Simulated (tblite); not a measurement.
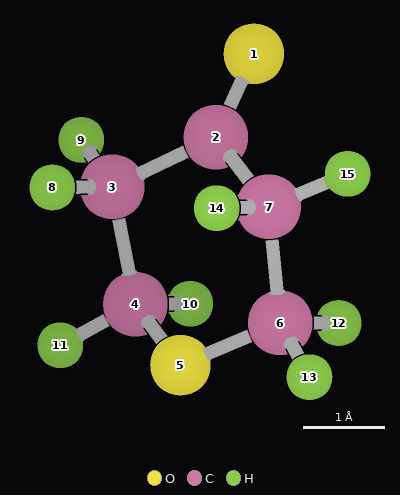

The structure as given in the input (ball-and-stick view, seen at a tilt; atoms are numbered from 1 in the order of the input). Bond lengths as drawn: C–C 1.51 to 1.54 Å, C–H 1.09 to 1.10 Å and C–O 1.20 to 1.40 Å.

# Run report: C5H8O2, molecular dynamics

System: C5H8O2 (tetrahydro-4h-pyran-4-one), SMILES O=C1CCOCC1.
Method: GFN2-xTB Langevin dynamics, gas phase (tblite 0.8.0).

**Input**
```
{"job": {"dt": 1.5, "steps": 5000, "equilibration": 400, "friction": 0.005, "h_mass": 4.0, "temperature": 150, "xc": "GFN2-xTB", "basis": "xTB", "kind": "md"}, "charge": 0, "multiplicity": 1}
O     -0.349968     1.855447     1.549866
C     -0.265526     1.137685     0.587396
C      0.990952     0.977567    -0.236007
C      1.342754    -0.518596    -0.317435
O      0.276029    -1.275607    -0.827276
C     -0.862830    -1.194917    -0.010315
C     -1.385329     0.248800     0.099001
H      0.801950     1.350332    -1.244336
H      1.811716     1.539438     0.209060
H      1.622194    -0.879186     0.684598
H      2.181037    -0.678579    -0.998463
H     -0.636528    -1.574283     0.998121
H     -1.613461    -1.839947    -0.471521
H     -1.696528     0.586681    -0.891183
H     -2.234117     0.297124     0.780847
```

The first line tells a small driver script what to run in tblite; the rest is the geometry in Å.

Run on 1 CPU thread, shared host.

Launch command:
```bash
OMP_NUM_THREADS=1 python <driver script> task.json out
```

**Output**
```
t/fs     T/K   E - E0/eV
     0.0    177.0     0.0000
   337.5    130.8     0.1400
   675.0    151.4     0.2025
  1012.5    101.3     0.3120
  1350.0    154.9     0.1720
  1687.5    153.2     0.1462
  2025.0     96.1     0.1908
  2362.5    123.7     0.2849
  2700.0    138.4     0.2229
  3037.5    200.2     0.2430
  3375.0    135.7     0.2224
  3712.5    134.9     0.2694
  4050.0    173.0     0.1802
  4387.5    135.1     0.2631
  4725.0    191.0     0.2466
  5062.5    132.9     0.2449
  5400.0     96.6     0.2075
  5737.5    156.6     0.1469
  6075.0    158.0     0.1904
  6412.5    100.6     0.3149
  6750.0    166.6     0.1658
  7087.5    173.3     0.2774
  7425.0    116.8     0.2895
  7762.5    155.7     0.2111
  8100.0    142.9     0.3339
```

**Trajectory as extended XYZ (Å, eV, eV/Å), 7 of the 25 frames kept, from step=0 to step=5400**
```
15
Properties=species:S:1:pos:R:3:forces:R:3 step=0 time_fs=0.0 energy=-623.42049 temperature=177.0
O    -0.3500    1.8554    1.5499    0.0010  -0.0020   0.0030
C    -0.2655    1.1377    0.5874   -0.0010   0.0010  -0.0020
C     0.9910    0.9776   -0.2360    0.0000   0.0010   0.0010
C     1.3428   -0.5186   -0.3174    0.0000  -0.0010  -0.0010
O     0.2760   -1.2756   -0.8273   -0.0010  -0.0020   0.0010
C    -0.8628   -1.1949   -0.0103   -0.0010   0.0000   0.0020
C    -1.3853    0.2488    0.0990    0.0000   0.0010  -0.0010
H     0.8020    1.3503   -1.2443   -0.0020  -0.0010  -0.0010
H     1.8117    1.5394    0.2091    0.0010   0.0030   0.0010
H     1.6222   -0.8792    0.6846    0.0000  -0.0020   0.0000
H     2.1810   -0.6786   -0.9985    0.0020   0.0000  -0.0010
H    -0.6365   -1.5743    0.9981    0.0020  -0.0020   0.0020
H    -1.6135   -1.8399   -0.4715    0.0000   0.0000   0.0000
H    -1.6965    0.5867   -0.8912    0.0000   0.0010  -0.0010
H    -2.2341    0.2971    0.7808    0.0000   0.0020  -0.0030
15
Properties=species:S:1:pos:R:3:forces:R:3 step=900 time_fs=1350.0 energy=-623.24845 temperature=154.9
O     0.5071    2.3785    1.9094    0.0300   0.0610   0.6710
C     0.8374    1.7649    0.9346   -0.2310   0.6000  -0.6540
C     2.2514    1.6372    0.4424    0.5630  -0.3700   0.3240
C     2.4938    0.1438    0.1031   -0.4770   0.0350   0.5360
O     1.5535   -0.3402   -0.8071    0.2300  -0.1240  -0.7830
C     0.2322   -0.3175   -0.3226    0.2960   1.0230  -0.9690
C    -0.1489    1.1699   -0.0252   -0.0310  -0.6270  -0.8350
H     2.4335    2.2755   -0.4420   -0.2380  -0.3990   0.3260
H     2.9461    1.9426    1.2337   -0.0680   0.0180  -0.1270
H     2.4122   -0.5015    1.0021    0.2170   0.4550   0.1410
H     3.4776    0.0177   -0.3185    0.3030  -0.1220  -0.3270
H     0.1919   -0.9179    0.5669   -0.4500  -0.4420   0.5350
H    -0.3434   -0.7237   -1.1809   -0.0130   0.1240   0.7600
H     0.0028    1.7015   -0.9863   -0.2940  -0.1410   0.3980
H    -1.1799    1.2856    0.3156    0.1620  -0.0910   0.0020
15
Properties=species:S:1:pos:R:3:forces:R:3 step=1800 time_fs=2700.0 energy=-623.19762 temperature=138.4
O    -0.2551    3.2451    0.8485   -0.0650  -0.4050   0.1050
C     0.3705    2.3584    0.3200   -0.1240   0.3790  -0.8940
C     1.8284    2.5080   -0.0238    0.3090  -0.5830  -0.0300
C     2.5353    1.2798    0.6568    0.5160   0.4970  -1.4590
O     1.9979    0.0818    0.1993   -0.6030  -0.4470   0.4230
C     0.6496   -0.0891    0.5941   -0.0230  -0.2590  -0.4340
C    -0.2055    1.0274   -0.0945   -0.9720  -0.8550   1.3830
H     1.9991    2.4419   -1.1321   -0.1840   0.1130   1.0150
H     2.1396    3.4772    0.3808    0.3470  -0.2960  -0.2010
H     2.5307    1.3435    1.7184   -0.4000   0.2170   1.1370
H     3.5827    1.2005    0.3647    0.2160   0.3260  -0.1990
H     0.5169   -0.0576    1.6960    0.2060   0.1670  -0.3530
H     0.3915   -1.1256    0.2636   -0.0640   0.8180   0.0530
H    -0.1917    0.8230   -1.1613    0.0550   0.3540  -0.0220
H    -1.2570    0.9715    0.3031    0.7880  -0.0260  -0.5230
15
Properties=species:S:1:pos:R:3:forces:R:3 step=2700 time_fs=4050.0 energy=-623.24033 temperature=173.0
O    -0.8068    2.2422    1.2038   -0.7710   0.3540   0.3900
C     0.2986    1.9180    0.8951    0.4700  -0.2060  -0.6120
C     1.2923    2.7912    0.1789   -0.1300  -0.5170   0.2350
C     2.6290    2.7010    0.9099   -0.1230   1.1450   0.6930
O     3.0420    1.4089    1.0955    0.9830  -1.2720   0.0290
C     2.1451    0.6106    1.8406    0.6960   0.6300   0.4380
C     0.8547    0.5399    1.0876   -1.4590  -1.2780  -0.1090
H     1.4033    2.3156   -0.7854    0.0980   0.2050  -0.5290
H     0.9136    3.7892    0.1123   -0.0300   0.6310  -0.1930
H     2.5217    3.1940    1.9016   -0.0240   0.0780  -0.1640
H     3.4260    3.2244    0.3696   -0.0830  -0.1310  -0.0630
H     2.0365    1.0140    2.8623   -0.3060   0.3000  -0.1340
H     2.5936   -0.3578    1.9950    0.3220  -0.4520  -0.3570
H     1.0200    0.0541    0.1000   -0.0030   0.3580   0.5140
H     0.0962   -0.0657    1.6238    0.3620   0.1550  -0.1360
15
Properties=species:S:1:pos:R:3:forces:R:3 step=3600 time_fs=5400.0 energy=-623.21302 temperature=96.6
O    -0.9127    1.7658    0.2831    0.5990  -0.1420  -0.0020
C     0.2845    1.9461    0.2887   -0.3950  -0.1410   0.2730
C     0.9141    3.2786    0.0522   -0.0550   0.2800  -0.3430
C     1.8971    3.6613    1.1792   -0.8200  -0.6560   0.0260
O     2.7829    2.6445    1.5450    0.0340  -0.5890  -0.0850
C     2.1838    1.3859    1.7578   -0.2730  -0.0070   1.0760
C     1.3315    0.9149    0.5895    0.4600  -0.2410  -0.9420
H     1.3957    3.2288   -0.9278    0.2670   0.0650   0.1180
H     0.0944    3.9806   -0.0261   -0.0170   0.5540   0.0720
H     1.3147    4.0185    2.0224   -0.4520  -0.2440   0.6000
H     2.5017    4.4854    0.9215    0.8850   0.9560  -0.7080
H     1.4742    1.3785    2.6210    0.4420   0.4010  -0.0100
H     3.0030    0.6903    2.0276   -0.3040   0.3090  -0.4080
H     1.9851    0.8101   -0.2965   -0.3000  -0.0410   0.2180
H     0.8602   -0.0255    0.8127   -0.0710  -0.5050   0.1130
15
Properties=species:S:1:pos:R:3:forces:R:3 step=4500 time_fs=6750.0 energy=-623.25465 temperature=166.6
O     1.4392    1.1649   -1.2071   -0.0210  -0.2810   0.0760
C     2.2314    1.2090   -0.3002   -0.5290   0.4210   0.0540
C     3.3987    2.1617   -0.2978    0.0680   0.3050  -0.9560
C     3.3602    3.0783    0.9393    0.3670  -0.1660  -0.8990
O     3.2049    2.3288    2.0893    0.4710  -0.3060   1.2090
C     2.0821    1.4754    2.1476   -0.0780   0.7120  -1.0840
C     2.1013    0.4453    1.0112    0.5580   0.0680  -0.7410
H     4.3173    1.5751   -0.3134    0.0820  -0.0370   0.2690
H     3.4190    2.7810   -1.2231   -0.2420  -0.3650   0.4840
H     2.6129    3.8763    0.8188   -0.2380  -0.2250   0.0620
H     4.3479    3.5542    0.9561   -0.1000   0.0840   0.5080
H     1.1927    2.1033    2.0649   -0.4310  -0.0180  -0.0600
H     2.0684    0.9818    3.0933    0.2530  -0.2250   0.7400
H     3.0194   -0.1473    1.0708   -0.0990  -0.1060   0.2820
H     1.2374   -0.2159    1.0103   -0.0620   0.1390   0.0530
15
Properties=species:S:1:pos:R:3:forces:R:3 step=5400 time_fs=8100.0 energy=-623.08659 temperature=142.9
O    -0.4777   -0.5167   -0.0421    0.4450   0.3310   0.1050
C     0.4462    0.2602   -0.0117   -0.2670  -0.0300  -0.4850
C     0.3241    1.7626   -0.3072   -1.6510  -0.8140   0.9040
C     0.6030    2.4095    1.0601    0.2950   0.7720  -0.3860
O     1.9177    2.1599    1.4937   -0.1770   0.2670  -0.3550
C     2.1582    0.8166    1.6629    0.1520  -1.7340   0.7680
C     1.8769   -0.0566    0.3752   -0.5450   1.1490   0.1790
H     0.9830    2.0739   -1.0709    0.9610   0.3210  -0.5370
H    -0.7001    2.0410   -0.6321    0.3850  -0.3330   0.2540
H    -0.1917    2.1457    1.7680    0.2550  -0.4870   0.2090
H     0.5707    3.4888    0.9849   -0.0710   0.4940  -0.2040
H     1.4762    0.4688    2.5107    0.7440  -0.1570  -0.7690
H     3.2307    0.6803    1.9682   -0.8740   0.2180  -0.1810
H     2.4659    0.2974   -0.4504    0.5940   0.5780  -0.2970
H     2.1162   -1.0995    0.4182   -0.2470  -0.5760   0.7960
```

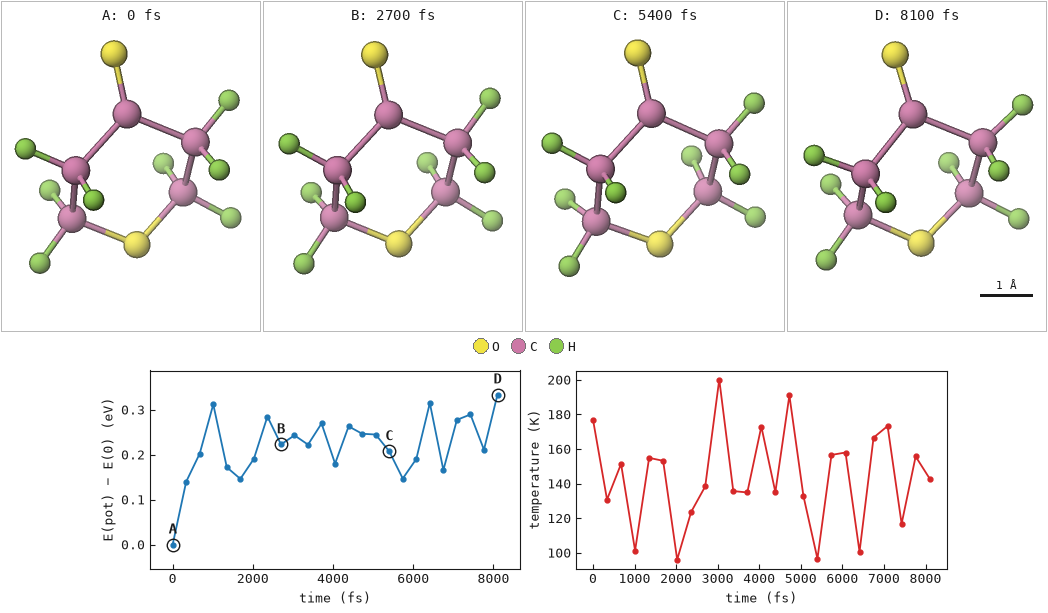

Frames of the molecular dynamics (ball-and-stick, seen at a tilt) above the curves, on which the letters mark them. The trajectory kept here has 25 frames over 8100 fs. The temperature starts at 177 K, ranges from 96 to 200 K and averages 146 K over the second half. The potential energy ends 0.334 eV above its first value. After an unweighted best fit of the last frame on the first, the root-mean-square displacement is 0.14 Å, and O1 has moved furthest (0.29 Å).

**Results in brief**

- outcome: finished
- mean temperature over the second half: 146 K
- trajectory: 25 frames kept, 8100 fs
- wall time: 26 s
- peak memory: 0.32 GiB

Hardware: one thread of Arm Neoverse V1. The machine was shared with other jobs.
